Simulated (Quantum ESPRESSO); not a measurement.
# SrTiO3, cubic perovskite type, strained in the (001) plane: a series in biaxial strain in the plane, part 4 of 8

What law, if any, do the results for SrTiO3, cubic perovskite type, strained in the (001) plane follow against biaxial strain in the plane?

Quantum ESPRESSO 7.5; plane-wave DFT, PBE, GBRV ultrasoft pseudopotentials.

So far. Step 2 (Variable-cell relaxation of the reference):  The last row is no step: it is a fresh SCF in the final cell with a new plane-wave basis, +0 meV from the row before. Step 3 (Variable-cell relaxation, -4 %):  The last row is no step: it is a fresh SCF in the final cell with a new plane-wave basis, -2 meV from the row before.

## Step 5: Complex bands with pwcond.x, -4 %

Level of this step: complex band structure by pwcond; plane-wave DFT, PBE, GBRV ultrasoft pseudopotentials (Quantum ESPRESSO).

pwcond with ikind = 0 solves for the decaying states at each energy.

The input, m0.cbs.in:

```
&inputcond
  outdir = './out'
  prefixl = 'm0.scf'
  band_file = 'm0.cbs'
  ikind = 0
  ewind = 4.0
  epsproj = 1e-05
  nz1 = 7
  energy0 = 4.5
  denergy = -0.1
/
3
  0.00000000 0.00000000 1.00000000
  0.50000000 0.00000000 1.00000000
  0.50000000 0.50000000 1.00000000
56
```

On the command line:

```console
$ OMP_NUM_THREADS=1 mpirun -n 4 pwcond.x -in m0.cbs.in > m0.cbs.out
```

Log:

```text
[banner, memory and clock lines left out]
Program PWCOND v.7.5 starts

          URL

     ./out/m0.scf.save/

     IMPORTANT: XC functional enforced from input :
     Exchange-correlation= PBE
                           (   1   4   3   4   0   0   0)
     Any further DFT definition will be discarded
     Please, verify this is what you really want

     Check: negative core charge=   -0.000005

     negative rho (up, down):  6.565E-02 0.000E+00
     Reading collected, re-writing distributed wavefunctions

===== INPUT FILE containing the left lead =====

     GEOMETRY:

     lattice parameter (alat)  =       7.1419  a.u.
     the volume                =     390.2790 (a.u.)^3
     the cross section         =      51.0073 (a.u.)^2
     l of the unit cell        =       1.0713 (alat)
     number of atoms/cell      =            5
     number of atomic types    =            3

     crystal axes: (cart. coord. in units of alat)
               a(1) = (  1.0000  0.0000  0.0000 )
               a(2) = (  0.0000  1.0000  0.0000 )
               a(3) = (  0.0000  0.0000  1.0713 )

   Cartesian axes

     site n.     atom                  positions (alat units)
          1        Sr     tau(  1)=(  0.0000  0.0000  1.0713  )
          2        O      tau(  2)=(  0.5000  0.5000  1.0713  )
          3        Ti     tau(  3)=(  0.5000  0.5000  0.5357  )
          4        O      tau(  4)=(  0.5000  0.0000  0.5357  )
          5        O      tau(  5)=(  0.0000  0.5000  0.5357  )

     nr1s                      =           30
     nr2s                      =           30
     nr3s                      =           32
     nr1sx                     =           30
     nr2sx                     =           30
     nr3sx                     =           32
     nr1                       =           36
     nr2                       =           36
     nr3                       =           36
     nr1x                      =           36
     nr2x                      =           36
     nr3x                      =           36

 _______________________________
  Radii of nonlocal spheres:

     type       ibeta     ang. mom.          radius (alat units)
       Sr         1         0                    0.2383
       Sr         2         0                    0.2383
       Sr         3         1                    0.2383
       Sr         4         1                    0.2383
       Sr         5         2                    0.2383
       Sr         6         2                    0.2383
       O          1         0                    0.1754
       O          2         0                    0.1754
       O          3         1                    0.1754
       O          4         1                    0.1754
       O          5         2                    0.1754
       Ti         1         0                    0.2561
       Ti         2         0                    0.2561
       Ti         3         1                    0.2561
       Ti         4         1                    0.2561
       Ti         5         2                    0.2561
       Ti         6         2                    0.2561
----- General information -----

----- Complex band structure calculation -----

     nrx                       =           30
     nry                       =           30
     nz1                       =            7

     energy0               =         4.5E+00
     denergy               =        -1.0E-01
     nenergy               =         56
     ecut2d                =         4.0E+01
     ewind                 =         4.0E+00
     epsproj               =         1.0E-05

     number of k_|| points=    3
                       cryst. coord.
        k(    1) = (   0.0000000   0.0000000), wk =   0.3333333
        k(    2) = (   0.5000000   0.0000000), wk =   0.3333333
        k(    3) = (   0.5000000   0.5000000), wk =   0.3333333
----- Information about left lead -----

     nocros                   =           31
     noins                    =           44
     norb                     =          106
     norbf                    =          106
     nrz                      =           32

      iorb      type   ibeta   ang. mom.   m       position (alat)
        1        1       1        0        1   taunew(   1)=(  0.0000  0.0000  0.0000)
        2        1       2        0        1   taunew(   2)=(  0.0000  0.0000  0.0000)
        3        1       3        1        1   taunew(   3)=(  0.0000  0.0000  0.0000)
        4        1       3        1        2   taunew(   4)=(  0.0000  0.0000  0.0000)
        5        1       3        1        3   taunew(   5)=(  0.0000  0.0000  0.0000)
        6        1       4        1        1   taunew(   6)=(  0.0000  0.0000  0.0000)
        7        1       4        1        2   taunew(   7)=(  0.0000  0.0000  0.0000)
        8        1       4        1        3   taunew(   8)=(  0.0000  0.0000  0.0000)
        9        1       5        2        1   taunew(   9)=(  0.0000  0.0000  0.0000)
       10        1       5        2        2   taunew(  10)=(  0.0000  0.0000  0.0000)
       11        1       5        2        3   taunew(  11)=(  0.0000  0.0000  0.0000)
       12        1       5        2        4   taunew(  12)=(  0.0000  0.0000  0.0000)
       13        1       5        2        5   taunew(  13)=(  0.0000  0.0000  0.0000)
       14        1       6        2        1   taunew(  14)=(  0.0000  0.0000  0.0000)
       15        1       6        2        2   taunew(  15)=(  0.0000  0.0000  0.0000)
       16        1       6        2        3   taunew(  16)=(  0.0000  0.0000  0.0000)
       17        1       6        2        4   taunew(  17)=(  0.0000  0.0000  0.0000)
       18        1       6        2        5   taunew(  18)=(  0.0000  0.0000  0.0000)
       19        2       1        0        1   taunew(  19)=(  0.5000  0.5000  0.0000)
       20        2       2        0        1   taunew(  20)=(  0.5000  0.5000  0.0000)
       21        2       3        1        1   taunew(  21)=(  0.5000  0.5000  0.0000)
       22        2       3        1        2   taunew(  22)=(  0.5000  0.5000  0.0000)
       23        2       3        1        3   taunew(  23)=(  0.5000  0.5000  0.0000)
       24        2       4        1        1   taunew(  24)=(  0.5000  0.5000  0.0000)
       25        2       4        1        2   taunew(  25)=(  0.5000  0.5000  0.0000)
       26        2       4        1        3   taunew(  26)=(  0.5000  0.5000  0.0000)
       27        2       5        2        1   taunew(  27)=(  0.5000  0.5000  0.0000)
       28        2       5        2        2   taunew(  28)=(  0.5000  0.5000  0.0000)
       29        2       5        2        3   taunew(  29)=(  0.5000  0.5000  0.0000)
[...]
35        3       3        1        2   taunew(  35)=(  0.5000  0.5000  0.5357)
       36        3       3        1        3   taunew(  36)=(  0.5000  0.5000  0.5357)
       37        3       4        1        1   taunew(  37)=(  0.5000  0.5000  0.5357)
       38        3       4        1        2   taunew(  38)=(  0.5000  0.5000  0.5357)
       39        3       4        1        3   taunew(  39)=(  0.5000  0.5000  0.5357)
       40        3       5        2        1   taunew(  40)=(  0.5000  0.5000  0.5357)
       41        3       5        2        2   taunew(  41)=(  0.5000  0.5000  0.5357)
       42        3       5        2        3   taunew(  42)=(  0.5000  0.5000  0.5357)
       43        3       5        2        4   taunew(  43)=(  0.5000  0.5000  0.5357)
       44        3       5        2        5   taunew(  44)=(  0.5000  0.5000  0.5357)
       45        3       6        2        1   taunew(  45)=(  0.5000  0.5000  0.5357)
       46        3       6        2        2   taunew(  46)=(  0.5000  0.5000  0.5357)
       47        3       6        2        3   taunew(  47)=(  0.5000  0.5000  0.5357)
       48        3       6        2        4   taunew(  48)=(  0.5000  0.5000  0.5357)
       49        3       6        2        5   taunew(  49)=(  0.5000  0.5000  0.5357)
       50        2       1        0        1   taunew(  50)=(  0.5000  0.0000  0.5357)
       51        2       2        0        1   taunew(  51)=(  0.5000  0.0000  0.5357)
       52        2       3        1        1   taunew(  52)=(  0.5000  0.0000  0.5357)
       53        2       3        1        2   taunew(  53)=(  0.5000  0.0000  0.5357)
       54        2       3        1        3   taunew(  54)=(  0.5000  0.0000  0.5357)
       55        2       4        1        1   taunew(  55)=(  0.5000  0.0000  0.5357)
       56        2       4        1        2   taunew(  56)=(  0.5000  0.0000  0.5357)
       57        2       4        1        3   taunew(  57)=(  0.5000  0.0000  0.5357)
       58        2       5        2        1   taunew(  58)=(  0.5000  0.0000  0.5357)
       59        2       5        2        2   taunew(  59)=(  0.5000  0.0000  0.5357)
       60        2       5        2        3   taunew(  60)=(  0.5000  0.0000  0.5357)
       61        2       5        2        4   taunew(  61)=(  0.5000  0.0000  0.5357)
       62        2       5        2        5   taunew(  62)=(  0.5000  0.0000  0.5357)
       63        2       1        0        1   taunew(  63)=(  0.0000  0.5000  0.5357)
       64        2       2        0        1   taunew(  64)=(  0.0000  0.5000  0.5357)
       65        2       3        1        1   taunew(  65)=(  0.0000  0.5000  0.5357)
       66        2       3        1        2   taunew(  66)=(  0.0000  0.5000  0.5357)
       67        2       3        1        3   taunew(  67)=(  0.0000  0.5000  0.5357)
       68        2       4        1        1   taunew(  68)=(  0.0000  0.5000  0.5357)
       69        2       4        1        2   taunew(  69)=(  0.0000  0.5000  0.5357)
       70        2       4        1        3   taunew(  70)=(  0.0000  0.5000  0.5357)
       71        2       5        2        1   taunew(  71)=(  0.0000  0.5000  0.5357)
       72        2       5        2        2   taunew(  72)=(  0.0000  0.5000  0.5357)
       73        2       5        2        3   taunew(  73)=(  0.0000  0.5000  0.5357)
       74        2       5        2        4   taunew(  74)=(  0.0000  0.5000  0.5357)
       75        2       5        2        5   taunew(  75)=(  0.0000  0.5000  0.5357)
       76        1       1        0        1   taunew(  76)=(  0.0000  0.0000  1.0713)
       77        1       2        0        1   taunew(  77)=(  0.0000  0.0000  1.0713)
       78        1       3        1        1   taunew(  78)=(  0.0000  0.0000  1.0713)
       79        1       3        1        2   taunew(  79)=(  0.0000  0.0000  1.0713)
       80        1       3        1        3   taunew(  80)=(  0.0000  0.0000  1.0713)
       81        1       4        1        1   taunew(  81)=(  0.0000  0.0000  1.0713)
       82        1       4        1        2   taunew(  82)=(  0.0000  0.0000  1.0713)
       83        1       4        1        3   taunew(  83)=(  0.0000  0.0000  1.0713)
       84        1       5        2        1   taunew(  84)=(  0.0000  0.0000  1.0713)
       85        1       5        2        2   taunew(  85)=(  0.0000  0.0000  1.0713)
       86        1       5        2        3   taunew(  86)=(  0.0000  0.0000  1.0713)
       87        1       5        2        4   taunew(  87)=(  0.0000  0.0000  1.0713)
       88        1       5        2        5   taunew(  88)=(  0.0000  0.0000  1.0713)
       89        1       6        2        1   taunew(  89)=(  0.0000  0.0000  1.0713)
       90        1       6        2        2   taunew(  90)=(  0.0000  0.0000  1.0713)
       91        1       6        2        3   taunew(  91)=(  0.0000  0.0000  1.0713)
       92        1       6        2        4   taunew(  92)=(  0.0000  0.0000  1.0713)
       93        1       6        2        5   taunew(  93)=(  0.0000  0.0000  1.0713)
       94        2       1        0        1   taunew(  94)=(  0.5000  0.5000  1.0713)
       95        2       2        0        1   taunew(  95)=(  0.5000  0.5000  1.0713)
       96        2       3        1        1   taunew(  96)=(  0.5000  0.5000  1.0713)
       97        2       3        1        2   taunew(  97)=(  0.5000  0.5000  1.0713)
       98        2       3        1        3   taunew(  98)=(  0.5000  0.5000  1.0713)
       99        2       4        1        1   taunew(  99)=(  0.5000  0.5000  1.0713)
      100        2       4        1        2   taunew( 100)=(  0.5000  0.5000  1.0713)
      101        2       4        1        3   taunew( 101)=(  0.5000  0.5000  1.0713)
      102        2       5        2        1   taunew( 102)=(  0.5000  0.5000  1.0713)
      103        2       5        2        2   taunew( 103)=(  0.5000  0.5000  1.0713)
      104        2       5        2        3   taunew( 104)=(  0.5000  0.5000  1.0713)
      105        2       5        2        4   taunew( 105)=(  0.5000  0.5000  1.0713)
      106        2       5        2        5   taunew( 106)=(  0.5000  0.5000  1.0713)
 ngper, shell number =          161          25
 ngper, n2d =          161         126
---  E-Ef =    4.5000000  k =    0.0000000   0.0000000
---  ie =          1  ik =          1
 Nchannels of the left tip =            1
 Right moving states:
   k1(2pi/a)   k2(2pi/a)   E-Ef (eV)
   0.1105396   0.0000000   4.5000000
 Left moving states:
   k1(2pi/a)   k2(2pi/a)   E-Ef (eV)
  -0.1105398   0.0000000   4.5000000

---  E-Ef =    4.4000000  k =    0.0000000   0.0000000
---  ie =          2  ik =          1
 Nchannels of the left tip =            1
 Right moving states:
   k1(2pi/a)   k2(2pi/a)   E-Ef (eV)
   0.0939784   0.0000000   4.4000000
 Left moving states:
   k1(2pi/a)   k2(2pi/a)   E-Ef (eV)
  -0.0939786   0.0000000   4.4000000
[... further energies and points left out ...]
---  E-Ef =   -0.9000000  k =    0.5000000   0.5000000
---  ie =         55  ik =          3
 Nchannels of the left tip =            2
 Right moving states:
   k1(2pi/a)   k2(2pi/a)   E-Ef (eV)
   0.2295616  -0.0000000  -0.9000000
   0.2295616  -0.0000000  -0.9000000
 Left moving states:
   k1(2pi/a)   k2(2pi/a)   E-Ef (eV)
  -0.2295617  -0.0000000  -0.9000000
  -0.2295617  -0.0000000  -0.9000000

---  E-Ef =   -1.0000000  k =    0.5000000   0.5000000
---  ie =         56  ik =          3
 Nchannels of the left tip =            2
 Right moving states:
   k1(2pi/a)   k2(2pi/a)   E-Ef (eV)
   0.2032837  -0.0000000  -1.0000000
   0.2032837  -0.0000000  -1.0000000
 Left moving states:
   k1(2pi/a)   k2(2pi/a)   E-Ef (eV)
  -0.2032838  -0.0000000  -1.0000000
  -0.2032838  -0.0000000  -1.0000000

Note: The following floating-point exceptions are signalling: IEEE_UNDERFLOW_FLAG IEEE_DENORMAL
Note: The following floating-point exceptions are signalling: IEEE_UNDERFLOW_FLAG IEEE_DENORMAL
Note: The following floating-point exceptions are signalling: IEEE_UNDERFLOW_FLAG IEEE_DENORMAL
Note: The following floating-point exceptions are signalling: IEEE_UNDERFLOW_FLAG IEEE_DENORMAL
```

It took 2.5 min on 4 MPI ranks of Intel Xeon at 2.70GHz, shared host; peak memory 0.31 GiB; 9.9 min of CPU time.

K across = (0, 0) in the cell's reciprocal vectors; values within 0.0025 1/Å of each other count once, columns are sorted by size at each energy, a dash where no further value was kept. Table of Im kz of the slowest decaying states by energy, zero at the highest filled level of the SCF mesh:

```
energy (eV)  decay 1 (Å⁻¹)  decay 2 (Å⁻¹)  decay 3 (Å⁻¹)
     -1.000          0.227          0.342          0.519
     -0.500           0.43          0.433           0.58
      0.000          0.171           0.26           0.48
      0.500          0.223          0.283          0.504
      1.000           0.25          0.256          0.514
      1.500          0.175          0.263          0.512
      2.000          0.264          0.501          0.583
      2.500          0.252          0.481          0.566
      3.000          0.228           0.45          0.543
      3.500          0.102          0.182          0.407
      4.000          0.082          0.294          0.345
      4.500          0.239          0.387          0.418
```

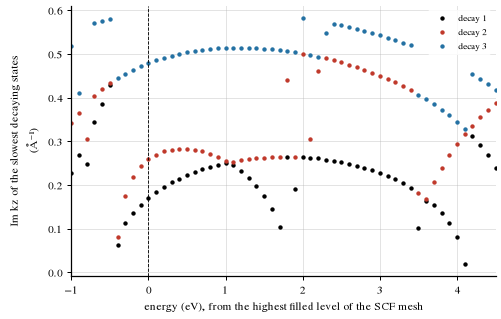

Im kz of the slowest decaying states, plotted against energy.

K across = (1/2, 0) in the cell's reciprocal vectors; values within 0.0025 1/Å of each other count once, columns are sorted by size at each energy, a dash where no further value was kept. Im kz of the slowest decaying states against energy, zero at the highest filled level of the SCF mesh:

```
energy (eV)  decay 1 (Å⁻¹)  decay 2 (Å⁻¹)  decay 3 (Å⁻¹)
     -1.000          0.495          0.621          0.647
     -0.500          0.168          0.245          0.583
      0.000          0.239          0.304          0.313
      0.500          0.275          0.327          0.503
      1.000          0.295          0.305          0.659
      1.500          0.241          0.303          0.654
      2.000          0.031          0.301          0.635
      2.500          0.289          0.604          0.717
      3.000          0.264          0.556          0.707
      3.500          0.091          0.223          0.476
      4.000          0.143          0.265          0.302
      4.500          0.282            0.4          0.452
```

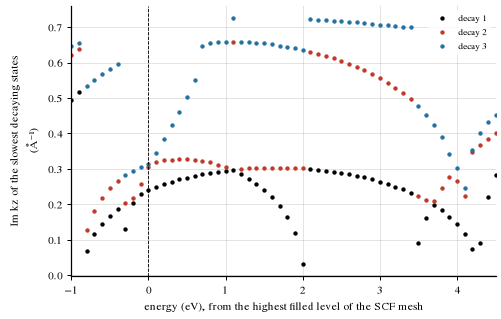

Im kz of the slowest decaying states against energy.

K across = (1/2, 1/2) in the cell's reciprocal vectors; values within 0.0025 1/Å of each other count once, columns are sorted by size at each energy, a dash where no further value was kept. The Im kz of the slowest decaying states by energy, zero at the highest filled level of the SCF mesh:

```
energy (eV)  decay 1 (Å⁻¹)  decay 2 (Å⁻¹)  decay 3 (Å⁻¹)
    -1.0000          0.244          0.668           1.11
    -0.8000          0.265          0.678           1.04
    -0.5000          0.289          0.691          0.901
    -0.3000          0.302          0.699          0.755
     0.0000          0.192          0.317          0.709
     0.2000          0.263          0.325          0.663
     0.5000          0.333          0.725          0.856
     0.7000           0.34          0.368           0.73
     1.0000          0.344          0.409          0.738
     1.2000          0.346           0.43          0.743
     1.5000          0.347          0.457          0.749
     1.7000          0.346          0.472          0.753
     2.0000          0.343          0.489          0.759
     2.2000          0.339          0.499          0.762
     2.5000          0.332          0.511          0.768
     2.7000          0.326          0.517          0.771
     3.0000          0.314          0.524           0.75
     3.2000          0.304          0.528          0.693
     3.5000          0.286          0.533          0.588
     3.7000          0.272          0.495          0.537
     4.0000          0.246          0.256          0.546
     4.2000          0.225          0.555          0.622
     4.5000          0.184          0.367           0.58
```

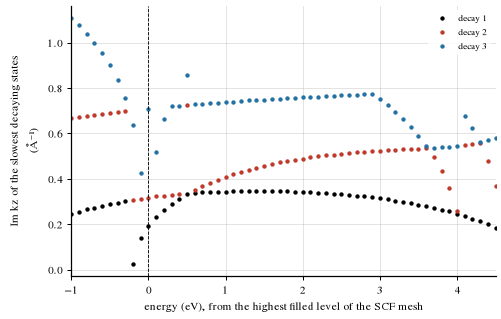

Im kz of the slowest decaying states, plotted against energy.

(Continued in part 5 of 8.)

[Logs are printed without paths, hosts, clocks, repeated set-up lines and the standing remarks that a program may print on its own settings, such as how far it seeks lower states.]

[Hosts, paths, dates, database ids (printed as entryN), source tags and the programs' standing remarks are cut or masked in the printed files.]

[Maps of the electrostatic potential energy from the unnamed code leave out the sawtooth potential of an applied field or a dipole correction, so their vacuum need not be flat; planar profiles and work functions include it.]
